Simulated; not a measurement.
# Al2B2N: from a guess to a relaxed structure, part 2 of 4

Where does this trial cell of Al2B2N go when cell and atoms are let free?

DFT PBE, scalar-relativistic, plane waves, PAW. The steps go on from the part before.

## (4) Rough relaxation on the coarse mesh

The input, input.yaml:

```yaml
crystal:
  lattice:
    - [3.0451237, 0.0, 0.0]
    - [0.0, 3.0451237, 0.0]
    - [0.0, 0.0, 6.43876891]
  atoms:
    - { symbol: Al, position: [0.5, 0.5, 0.1432578] }
    - { symbol: Al, position: [0.5, 0.5, 0.8567422] }
    - { symbol: B, position: [0.5, 0.0, 0.0] }
    - { symbol: B, position: [0.0, 0.5, 0.0] }
    - { symbol: "N", position: [0.0, 0.0, 0.5], spin: 1.0 }
basis:
  ecutwfc: 420
kpoints:
  mp_grid: { grid: [6, 6, 4] }
hamiltonian:
  xc: pbe
scf:
  occupations: { method: gaussian, width: 0.1 }
  lower_state_search: "off"
output:
  forces: true
  stress: true
  eigenvalues: true
  populations: true
magnetization:
  spin_polarized: true
relax:
  adjacent_minimum: "off"
  f_tol: 0.04
  max_steps: 70
  cell: { stress_tol: 0.4 }
```

Command:

```console
$ dft run input.yaml --threads 1 --pin off --max-ram 2560MiB --backend cpu --events-out ev --progress --plain --runs-dir out
```

Output:

```text
Warning: RAYON_NUM_THREADS=1 ignored (pool sized by the plan → 1); use --threads N
Engine: dft, x86_64-unknown-linux-gnu
Pseudopotentials: kind: paw
Pseudopotential: Al, paw, valence charge 3, recommended cutoff 420 eV (normal), Al.paw
Pseudopotential: B, paw, valence charge 3, recommended cutoff 420 eV (normal), B.paw
Pseudopotential: N, paw, valence charge 5, recommended cutoff 420 eV (normal), N.paw
Functional definition: PBE
  parameter kappa = 0.804
  parameter beta = 0.06672455060314922
  exchange = pbe_x(kappa = kappa, mu = beta*pi^2/3)
  correlation = pbe_c(beta = beta)
Crystal: 5 atoms, lattice volume = 59.705 Å³
Basis set: ecut = 420 eV, 1133 PW (Γ), exchange–correlation on 48×48×90 points (8 copies of the dense FFT grid, shifted against one another)
Bands: 14, of which v1, the nominal top of the filled ones, is band 9 counted from 1 (8 counted from 0)
Symmetry: 16 space group operations
Space group: P4/mmm (ITA 123), of the structure as read, at distance tolerance 3.9e-5 Å
Magnetic group: BNS 123.339 (UNI 999), of the structure as read, at distance tolerance 3.9e-5 Å
k-points: 30 of 144
Non-local potential: Al, projectors of the file, l = 0: 2, l = 1: 2, l = 2: 1
Non-local potential: B, projectors of the file, l = 0: 2, l = 1: 2, l = 2: 1
Non-local potential: N, projectors of the file, l = 0: 2, l = 1: 2, l = 2: 1
PAW form: soft (Blöchl's): semilocal exchange-correlation on the pseudo side does not see the compensation charge
PAW one-centre angular grid: Al, 110 points (default); XC on 64 Gauss nodes
PAW one-centre angular grid: B, 110 points (default); XC on 64 Gauss nodes
PAW one-centre angular grid: N, 110 points (default); XC on 64 Gauss nodes
Starting moments: Σ|m| = 1 μB on 1 of 5 sites
Initial wavefunctions: pseudopotential atomic-orbital guess
Functional: x = pbe(κ = 0.804, μ = 0.2195149727645171), c = pbe(β = 0.06672455060314922)
SCF iter   1: F=—  HF=-1782.592038 eV  |F-HF|=—  |Δ(HF+E_count)|=         —  Δρ=1.79e-1 (↑1.79e-1 ↓1.35e-1)  dr2=2.36e2  dr2_m=5.23e-1  M=0.124 μB ∫|m|=0.127 μB  β_m=0.30  ethr=3.10e-3  ⟨swp⟩=7.1  Hψ=6527  notcnv=0
preconditioner: auto → none  [metal: Δε(μ)=0.025 eV  Ē_g=11.367 eV  σ=0.100 eV  W_gap=0.14  n_scr=8 (ndim 8)  ℏωp=19.1 eV  f_vac=0.000  D(μ)=1.59/eV (n_scr^D=8)  sad-step TF]
SCF iter   2: F=—  HF=-1758.854158 eV  |F-HF|=—  |Δ(HF+E_count)|=    2.37e1  Δρ=6.75e-2 (↑5.62e-2 ↓6.75e-2)  dr2=4.29e1  dr2_m=2.51e-1  M=1.318 μB ∫|m|=1.373 μB  β_m=1.00  ethr=3.10e-3  ⟨swp⟩=4.0  Hψ=2765  notcnv=0  defer=65
SCF iter   3: F=—  HF=-1755.928789 eV  |F-HF|=—  |Δ(HF+E_count)|=    2.93e0  Δρ=7.45e-2 (↑7.35e-2 ↓7.45e-2)  dr2=2.16e1  dr2_m=4.51e-2  M=1.054 μB ∫|m|=1.158 μB  β_m=0.30  ethr=3.10e-3  ⟨swp⟩=4.3  Hψ=2515  notcnv=0  defer=37
SCF iter   4: F=—  HF=-1768.974690 eV  |F-HF|=—  |Δ(HF+E_count)|=    1.30e1  Δρ=1.77e-1 (↑1.77e-1 ↓1.07e-1)  dr2=1.17e2  dr2_m=7.79e-1  M=0.245 μB ∫|m|=0.259 μB  β_m=0.30  ethr=3.10e-3  ⟨swp⟩=4.9  Hψ=3150  notcnv=0  defer=53
SCF iter   5: F=—  HF=-1754.143053 eV  |F-HF|=—  |Δ(HF+E_count)|=    1.48e1  Δρ=4.42e-2 (↑4.42e-2 ↓3.28e-2)  dr2=6.26e0  dr2_m=2.50e-2  M=0.703 μB ∫|m|=0.850 μB  β_m=1.00  ethr=3.10e-3  ⟨swp⟩=4.0  Hψ=2922  notcnv=0  defer=66
SCF iter   6: F=—  HF=-1753.557873 eV  |F-HF|=—  |Δ(HF+E_count)|=   5.85e-1  Δρ=9.27e-3 (↑9.27e-3 ↓5.64e-3)  dr2=1.42e-1  dr2_m=1.66e-2  M=0.763 μB ∫|m|=0.987 μB  β_m=1.00  ethr=3.10e-3  ⟨swp⟩=3.1  Hψ=2219  notcnv=0  defer=43
SCF iter   7: F=—  HF=-1753.585144 eV  |F-HF|=—  |Δ(HF+E_count)|=   2.73e-2  Δρ=9.62e-3 (↑5.17e-3 ↓9.62e-3)  dr2=4.90e-1  dr2_m=6.78e-3  M=0.866 μB ∫|m|=1.059 μB  β_m=1.00  ethr=8.33e-4  ⟨swp⟩=2.7  Hψ=1497  notcnv=0  defer=44
SCF iter   8: F=—  HF=-1753.565051 eV  |F-HF|=—  |Δ(HF+E_count)|=   2.01e-2  Δρ=5.17e-3 (↑5.17e-3 ↓3.64e-3)  dr2=7.99e-3  dr2_m=9.82e-3  M=0.938 μB ∫|m|=1.185 μB  β_m=1.00  ethr=8.33e-4  ⟨swp⟩=2.3  Hψ=1301  notcnv=0  defer=44
SCF iter   9: F=—  HF=-1753.577827 eV  |F-HF|=—  |Δ(HF+E_count)|=   1.28e-2  Δρ=7.65e-3 (↑7.65e-3 ↓1.71e-3)  dr2=5.47e-2  dr2_m=1.09e-2  M=1.032 μB ∫|m|=1.301 μB  β_m=1.00  ethr=4.70e-5  ⟨swp⟩=2.0  Hψ=1409  notcnv=0  defer=45
SCF iter  10: F=—  HF=-1753.585448 eV  |F-HF|=—  |Δ(HF+E_count)|=   7.62e-3  Δρ=5.73e-3 (↑5.73e-3 ↓4.01e-3)  dr2=2.33e-3  dr2_m=1.26e-2  M=1.163 μB ∫|m|=1.419 μB  β_m=1.00  ethr=4.70e-5  ⟨swp⟩=1.5  Hψ=1036  notcnv=0  defer=45
SCF iter  11: F=—  HF=-1753.600567 eV  |F-HF|=—  |Δ(HF+E_count)|=   1.51e-2  Δρ=6.71e-3 (↑6.71e-3 ↓6.09e-3)  dr2=1.76e-3  dr2_m=2.20e-2  M=1.352 μB ∫|m|=1.602 μB  β_m=1.00  ethr=1.37e-5  ⟨swp⟩=2.3  Hψ=1247  notcnv=0  defer=45
SCF iter  12: F=—  HF=-1753.634981 eV  |F-HF|=—  |Δ(HF+E_count)|=   3.44e-2  Δρ=1.43e-2 (↑1.43e-2 ↓5.17e-3)  dr2=1.23e-1  dr2_m=4.99e-2  M=1.620 μB ∫|m|=1.869 μB  β_m=1.00  ethr=1.03e-5  ⟨swp⟩=2.2  Hψ=1384  notcnv=0  defer=47
SCF iter  13: F=—  HF=-1753.671274 eV  |F-HF|=—  |Δ(HF+E_count)|=   3.63e-2  Δρ=8.93e-3 (↑8.93e-3 ↓6.83e-3)  dr2=1.65e-2  dr2_m=2.88e-2  M=1.801 μB ∫|m|=2.065 μB  β_m=1.00  ethr=1.03e-5  ⟨swp⟩=2.5  Hψ=1772  notcnv=0  defer=47
SCF iter  14: F=—  HF=-1753.707386 eV  |F-HF|=—  |Δ(HF+E_count)|=   3.61e-2  Δρ=8.23e-3 (↑8.23e-3 ↓5.56e-3)  dr2=9.22e-2  dr2_m=1.09e-2  M=1.887 μB ∫|m|=2.170 μB  β_m=1.00  ethr=1.03e-5  ⟨swp⟩=2.5  Hψ=1603  notcnv=0  defer=48
SCF iter  15: F=—  HF=-1753.720045 eV  |F-HF|=—  |Δ(HF+E_count)|=   1.27e-2  Δρ=5.11e-3 (↑5.11e-3 ↓5.09e-3)  dr2=1.73e-1  dr2_m=3.94e-3  M=1.949 μB ∫|m|=2.244 μB  β_m=0.30  ethr=1.03e-5  ⟨swp⟩=2.3  Hψ=1310  notcnv=0  defer=48
Mixer restart at iter 15: flushing history
spin-set hold released at iteration 15 (site moments contracting): the magnetisation degrees of freedom join the quasi-Newton model from the next iteration; the mixer history was flushed
SCF iter  16: F=—  HF=-1753.798578 eV  |F-HF|=—  |Δ(HF+E_count)|=   7.85e-2  Δρ=1.95e-2 (↑7.77e-3 ↓1.95e-2)  dr2=1.39e0  dr2_m=2.95e-2  M=1.574 μB ∫|m|=1.956 μB  β_m=0.14  ethr=1.03e-5  ⟨swp⟩=3.2  Hψ=2120  notcnv=0  defer=48  recentre
SCF iter  17: F=—  HF=-1753.713183 eV  |F-HF|=—  |Δ(HF+E_count)|=   8.54e-2  Δρ=3.66e-3 (↑3.66e-3 ↓2.75e-3)  dr2=4.62e-2  dr2_m=1.14e-3  M=1.896 μB ∫|m|=2.206 μB  β_m=0.12  ethr=1.03e-5  ⟨swp⟩=2.8  Hψ=2224  notcnv=0  defer=48
SCF iter  18: F=—  HF=-1753.714189 eV  |F-HF|=—  |Δ(HF+E_count)|=   1.01e-3  Δρ=2.30e-3 (↑2.30e-3 ↓1.38e-3)  dr2=3.37e-3  dr2_m=1.98e-4  M=1.845 μB ∫|m|=2.173 μB  β_m=0.26  ethr=1.03e-5  ⟨swp⟩=2.0  Hψ=1235  notcnv=0  defer=48
SCF iter  19: F=—  HF=-1753.718794 eV  |F-HF|=—  |Δ(HF+E_count)|=   4.61e-3  Δρ=5.01e-4 (↑3.40e-4 ↓5.01e-4)  dr2=4.27e-4  dr2_m=4.22e-5  M=1.840 μB ∫|m|=2.181 μB  β_m=0.63  ethr=1.03e-5  ⟨swp⟩=2.0  Hψ=1333  notcnv=0  defer=48
SCF iter  20: F=—  HF=-1753.718977 eV  |F-HF|=—  |Δ(HF+E_count)|=   1.82e-4  Δρ=3.06e-4 (↑2.32e-4 ↓3.06e-4)  dr2=6.93e-5  dr2_m=1.91e-5  M=1.844 μB ∫|m|=2.187 μB  β_m=0.76  ethr=2.51e-6  ⟨swp⟩=2.0  Hψ=1143  notcnv=0  defer=48
SCF iter  21: F=—  HF=-1753.719106 eV  |F-HF|=—  |Δ(HF+E_count)|=   1.30e-4  Δρ=2.13e-4 (↑8.87e-5 ↓2.13e-4)  dr2=2.26e-5  dr2_m=7.66e-6  M=1.845 μB ∫|m|=2.190 μB  β_m=0.80  ethr=4.08e-7  ⟨swp⟩=2.0  Hψ=1238  notcnv=0  defer=48
SCF iter  22: F=—  HF=-1753.719121 eV  |F-HF|=—  |Δ(HF+E_count)|=   1.47e-5  Δρ=7.13e-5 (↑3.62e-5 ↓7.13e-5)  dr2=7.62e-7  dr2_m=1.49e-6  M=1.846 μB ∫|m|=2.192 μB  β_m=0.90  ethr=1.33e-7  ⟨swp⟩=2.0  Hψ=1291  notcnv=0  defer=48
SCF iter  23: F=—  HF=-1753.719126 eV  |F-HF|=—  |Δ(HF+E_count)|=   4.90e-6  Δρ=3.63e-5 (↑9.59e-6 ↓3.63e-5)  dr2=2.07e-6  dr2_m=2.11e-7  M=1.848 μB ∫|m|=2.193 μB  β_m=0.95  ethr=4.48e-9  ⟨swp⟩=3.3  Hψ=1651  notcnv=0  defer=48
iter 24 did not close the SCF: its close was put off for a magnetic moment that had not settled (scf_convergence_deferred on its scf_iter line)
SCF iter  24: F=-1753.719126 eV  HF=-1753.719126 eV  |F-HF|=1.19e-9  |Δ(HF+E_count)|=   8.71e-8  Δρ=9.48e-6 (↑9.48e-6 ↓6.89e-6)  dr2=4.04e-8  dr2_m=2.83e-8  M=1.848 μB ∫|m|=2.194 μB  β_m=0.96  ethr=5.88e-10  ⟨swp⟩=7.4  Hψ=5360  notcnv=0
iter 25 did not close the SCF: its close was put off until two iterations running show no level that it waits for move by more than its bar (scf_convergence_deferred on its scf_iter line)
SCF iter  25: F=-1753.719126 eV  HF=-1753.719126 eV  |F-HF|=5.96e-9  |Δ(HF+E_count)|=   3.62e-8  Δρ=3.78e-6 (↑3.78e-6 ↓3.24e-6)  dr2=1.40e-8  dr2_m=5.48e-9  M=1.849 μB ∫|m|=2.194 μB  β_m=0.98  ethr=2.37e-10  ⟨swp⟩=2.1  Hψ=2830  notcnv=0
SCF iter  26: F=-1753.719126 eV  HF=-1753.719126 eV  |F-HF|=2.87e-9  |Δ(HF+E_count)|=   1.35e-8  Δρ=1.72e-6 (↑1.72e-6 ↓1.59e-6)  dr2=4.33e-9  dr2_m=8.90e-10  M=1.849 μB ∫|m|=2.194 μB  ethr=8.24e-11  ⟨swp⟩=1.6  Hψ=2474  notcnv=0
the search or the solves at the SCF's close seem to have found levels that the self-consistency loop had missed (the run counts 2). By its estimate they hold under 1e-12 electrons; where the run keeps them, the occupations were computed again with them
SCF 1 converged in 26 iterations: F = -1753.719126 eV  dr2 = 4.33e-9
relax step   1: F+E_penalty+E_count = -1753.71912617 eV  Δ(F+E_penalty+E_count) = +0.000e0 eV  max|allowed force component| = 2.345e1 eV/Å  Δτ_max = 0.0000 Å  P = +70.194 GPa  Ω = 59.705 Å³  (26 SCF iters, dr2 threshold 1.00e-7 eV, accepted)
[... from here on, the SCF cycles and remarks between the steps are left out ...]
relax step   2: F+E_penalty+E_count = -1759.21741118 eV  Δ(F+E_penalty+E_count) = -5.498e0 eV  max|allowed force component| = 1.497e1 eV/Å  Δτ_max = 0.1769 Å  P = +38.177 GPa  Ω = 58.819 Å³  energy of the carried Pulay correction = +1.533e-3 eV  (15 SCF iters, dr2 threshold 5.00e-7 eV, accepted)
relax step   3: F+E_penalty+E_count = -1763.50943107 eV  Δ(F+E_penalty+E_count) = -4.292e0 eV  max|allowed force component| = 7.424e0 eV/Å  Δτ_max = 0.1985 Å  P = +8.620 GPa  Ω = 59.308 Å³  energy of the carried Pulay correction = +6.847e-4 eV  (11 SCF iters, dr2 threshold 5.00e-7 eV, accepted)
relax step   4: F+E_penalty+E_count = -1765.96091606 eV  Δ(F+E_penalty+E_count) = -2.451e0 eV  max|allowed force component| = 4.463e0 eV/Å  Δτ_max = 0.1989 Å  P = -5.853 GPa  Ω = 56.316 Å³  energy of the carried Pulay correction = +5.990e-3 eV  (13 SCF iters, dr2 threshold 5.00e-7 eV, accepted)
relax step   5: F+E_penalty+E_count = -1767.66852199 eV  Δ(F+E_penalty+E_count) = -1.708e0 eV  max|allowed force component| = 2.523e0 eV/Å  Δτ_max = 0.1948 Å  P = -10.592 GPa  Ω = 51.934 Å³  energy of the carried Pulay correction = +1.427e-2 eV  (15 SCF iters, dr2 threshold 5.00e-7 eV, accepted)
relax step   6: F+E_penalty+E_count = -1768.64602925 eV  Δ(F+E_penalty+E_count) = -9.775e-1 eV  max|allowed force component| = 1.042e-1 eV/Å  Δτ_max = 0.1950 Å  P = -4.341 GPa  Ω = 46.496 Å³  energy of the carried Pulay correction = +2.551e-2 eV  (12 SCF iters, dr2 threshold 5.00e-7 eV, accepted)
relax step   7: F+E_penalty+E_count = -1768.62922387 eV  Δ(F+E_penalty+E_count) = +1.681e-2 eV  max|allowed force component| = 5.177e-1 eV/Å  Δτ_max = 0.0335 Å  P = +3.087 GPa  Ω = 44.432 Å³  energy of the carried Pulay correction = +3.009e-2 eV  (11 SCF iters, dr2 threshold 5.00e-7 eV, rejected (line search))
relax step   8: F+E_penalty+E_count = -1768.69797103 eV  Δ(F+E_penalty+E_count) = -5.194e-2 eV  max|allowed force component| = 2.680e-2 eV/Å  Δτ_max = 0.0089 Å  P = -1.225 GPa  Ω = 45.535 Å³  energy of the carried Pulay correction = +2.762e-2 eV  (11 SCF iters, accepted)
relax step   9: F+E_penalty+E_count = -1768.69993564 eV  Δ(F+E_penalty+E_count) = -1.965e-3 eV  max|allowed force component| = 2.483e-2 eV/Å  Δτ_max = 0.0019 Å  P = -0.007 GPa  Ω = 45.216 Å³  energy of the carried Pulay correction = +2.833e-2 eV  (9 SCF iters, dr2 threshold 5.00e-7 eV, accepted)
relax step  10: F+E_penalty+E_count = -1768.69242390 eV  Δ(F+E_penalty+E_count) = +7.512e-3 eV  max|allowed force component| = 2.421e-2 eV/Å  Δτ_max = 0.0000 Å  P = -0.365 GPa  Ω = 45.216 Å³  stress off target by 3.97e-1 GPa  SCF on the basis re-selected at this cell (its energy is not comparable with the rows above)  (6 SCF iters)
basis re-selected at this cell: Δ(F+E_penalty+E_count) = +7.512e-3 eV, ΔP = -0.357 GPa vs the last step (what re-selecting the basis moved, of the pressure what is left beyond the Pulay correction that the steps carried, after the strain that the cell walked since its last selection, with what the two solves' SCF thresholds leave and, on support functions, any second-order correction that the steps lacked; it is no measure of the basis error at this ecutwfc). The dense FFT grid was sized anew with the basis: this SCF ran on 20×20×45 points, the steps before it on 24×24×45, so part of this shift can come from that change (see relax.cell in the input reference). This SCF's stress stands 3.97e-1 GPa from its target on what of the cell is left free (relax.cell.stress_tol is 4.00e-1 GPa) and its largest allowed force component is 2.42e-2 eV/Å (relax.f_tol is 4.00e-2 eV/Å): within both
SCF converged after 6 iterations
Magnetization: 0.0000 μB (8.5000 up, 8.5000 down)
Absolute magnetization: 0.0000 μB (∫|ρ↑−ρ↓|, with the PAW one-centre terms)
Spin contamination: 0.0000 ħ² per cell (⟨S²⟩ above its minimum at these occupations)
Per-site moments (μB) at R_I (Å): [(5.702434412693127e-7, 0.9280083518878529), (5.702434412680587e-7, 0.9280083518878529), (1.57175949945099e-6, 0.7960780754938354), (1.5717594994986698e-6, 0.7960780754938354), (3.5624896292862665e-7, 0.9476883839046645)]
Free energy (F): -1768.692424 eV
Harris-Foulkes:  -1768.692424 eV  (|F-HF|=1.57e-10)
Internal energy: -1768.678566 eV  (E = F + TS)
E sigma→0 (E₀):  -1768.685495 eV
Entropy (-TS):   -0.013857 eV (-2.771 meV/atom)
Fermi energy:    10.521373 eV
--- Per-component energies (eV) ---
  E_band       = 74.021162
  E_kinetic    = 277.065239
  E_local      = -205.166008  (includes V_loc(G=0)·N_el)
  E_nonlocal   = 88.252124
  E_hartree    = 79.183183
  E_xc         = -206.085804
  E_vxc        = -213.791473  (∫ρ·V_xc dr)
  E_paw        = -1218.237232  (= ΣΔE_a)
  E_vpaw       = -30.705137  (= ΣTr[D̂ρ^β])
  E_aug_tail   = 0.000078  (compensation charges beyond the density's cutoff)
  E_ewald      = -583.690146
  E_smearing   = -0.013857  (= −TS)
  E_closure    = 0.000000  (closes the sum)
  Σ components = -1768.692424   (vs F -1768.692424, Δ=0.00e0)
--- Forces (eV/Å), atoms counted from 1 ---
  atom   1  Al     0.00000000     0.00000000    -0.02420663
  atom   2  Al    -0.00000000     0.00000000     0.02420663
  atom   3  B     -0.00000000     0.00000000     0.00000000
  atom   4  B      0.00000000     0.00000000     0.00000000
  atom   5  N     -0.00000000     0.00000000     0.00000000
  max |Σ_I F_I| component: 5.92e-31 eV/Å
--- Stress (GPa, compression-positive) ---
       -0.396624       0.000000       0.000000
        0.000000      -0.396624      -0.000000
        0.000000      -0.000000      -0.300496
  P = ⅓ Tr σ = -0.3646 GPa (-3.646 kbar)
--- Band table (eV; the first three rows and the last of 60) ---
  k-point 0 ↑: bands = ["-6.1963", "-2.8463", "0.7598", "7.3002", "8.9884", "8.9884", "10.0089", "10.0089", "10.4229", "14.0443", "15.1539", "15.6497", "18.4657", "18.9818"]
  k-point 1 ↑: bands = ["-6.1397", "-3.1482", "1.5374", "5.8319", "9.0315", "9.0315", "9.9447", "9.9447", "11.5536", "14.3822", "15.1246", "15.6673", "18.0310", "19.2108"]
  k-point 2 ↑: bands = ["-6.0775", "-3.4089", "2.8130", "4.1694", "9.0810", "9.0810", "9.8745", "9.8745", "12.2334", "14.9758", "15.0974", "15.6830", "17.7600", "19.0677"]
  k-point 29 ↓: bands = ["-2.4000", "2.9618", "4.3181", "4.3181", "4.6012", "5.8391", "5.8391", "8.2039", "9.1807", "10.0804", "10.0804", "14.7783", "15.0305", "15.0305"]
--- Relaxed structure (9 steps of the walk, 8 accepted, 1 SCFs on fresh bases) ---
  F+E_penalty+E_count = -1768.69242390 eV   max|allowed force component| = 2.421e-2 eV/Å   (the final SCF, on the basis selected at the relaxed cell)
  cell:  # Å, volume = 45.2157 Å³
    - [2.729271299566678, 9.003107511670514e-34, -4.801657042392879e-33]
    - [-3.001035837223505e-34, 2.7292712995666784, 2.110103323047777e-34]
    - [-9.99423625216902e-33, 4.461712893084676e-34, 6.070103822499529]
  atoms:
    - { symbol: Al, position: [0.5, 0.49999999999999994, 0.29465295698854926] }
    - { symbol: Al, position: [0.5, 0.49999999999999994, 0.7053470430114508] }
    - { symbol: B, position: [0.5, -7.170556238648133e-34, 1.724278414311279e-18] }
    - { symbol: B, position: [-5.075562997140847e-33, 0.49999999999999994, 1.7242784143112792e-18] }
    - { symbol: N, position: [3.221953170634058e-32, 6.061768463046809e-34, 0.49999999999999994] }
--- Löwdin populations: 5 sites ---
  site symbol       q [e]    m [muB]
     0     Al      2.0877     0.0000
     1     Al      2.0877     0.0000
     2      B      3.4106     0.0000
     3      B      3.4106     0.0000
     4      N      5.8378     0.0000
  spilling = 0.009733 (of n_electrons = 17.000000)
```

It took 28 s on 1 thread of Intel Xeon 6975P-C (Granite Rapids), shared host; peak memory 0.39 GiB.

The steps of the relaxation:

| step | energy from step 1 (eV/cell) | largest force component (eV/Å) | pressure (GPa) | volume (Å³) |
| --- | --- | --- | --- | --- |
| 1 | 0.0000 | 23.4526 | 70.19 | 59.71 |
| 2 | -5.4983 | 14.9689 | 38.18 | 58.82 |
| 3 | -9.7903 | 7.4240 | 8.62 | 59.31 |
| 4 | -12.2418 | 4.4629 | -5.85 | 56.32 |
| 5 | -13.9494 | 2.5235 | -10.59 | 51.93 |
| 6 | -14.9269 | 0.1042 | -4.34 | 46.50 |
| 7 | -14.9101 | 0.5177 | 3.09 | 44.43 |
| 8 | -14.9788 | 0.0268 | -1.22 | 45.54 |
| 9 | -14.9808 | 0.0248 | -0.01 | 45.22 |
| 10 | -14.9733 | 0.0242 | -0.36 | 45.22 |

Step 1 is the start. Step 10 repeats the geometry before it on a plane-wave basis chosen anew for that cell, so its energy need not be comparable with the rows above. Step 7 was tried and not accepted.

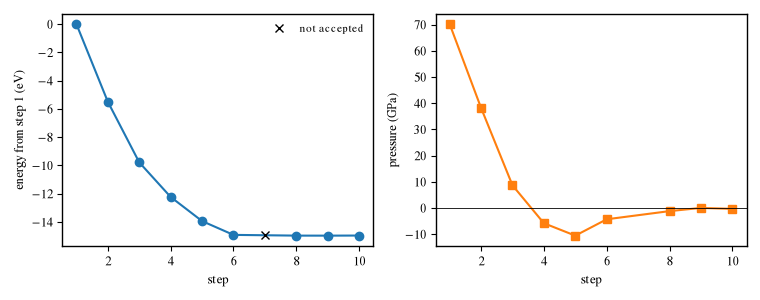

Energy and pressure along the relaxation.

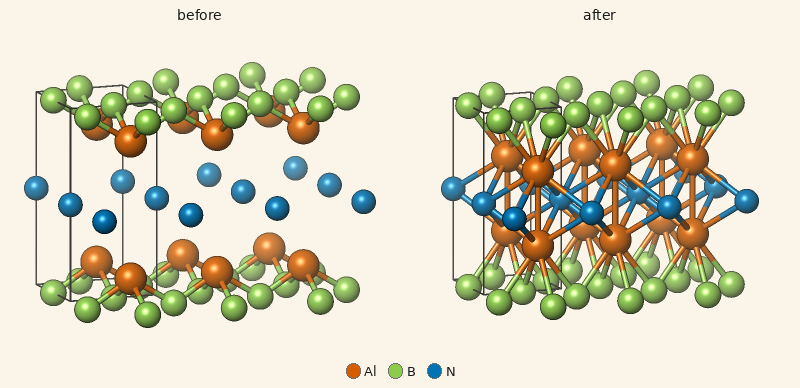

Before and after, at one scale.

|  | before | after | change |
| --- | --- | --- | --- |
| a (Å) | 3.045 | 2.729 | -10.4 % |
| b (Å) | 3.045 | 2.729 | -10.4 % |
| c (Å) | 6.439 | 6.070 | -5.7 % |
| volume (Å³/atom) | 11.94 | 9.04 | -24.3 % |
| shortest distance (Å) | 1.780 | 1.930 | +8.4 % |
| space group (0.01 Å) | P4/mmm | P4/mmm | same |

The run keeps the 16 symmetry operations of the start, so it could not have lowered the symmetry.

By site:

| atom | Löwdin electrons |
| --- | --- |
| Al1 | 2.09 |
| Al2 | 2.09 |
| B3 | 3.41 |
| B4 | 3.41 |
| N5 | 5.84 |

The Löwdin counts miss 0.17 of the 17 electrons, which the atomic orbitals do not span, so they are no charges.

[end of part 2 of 4]
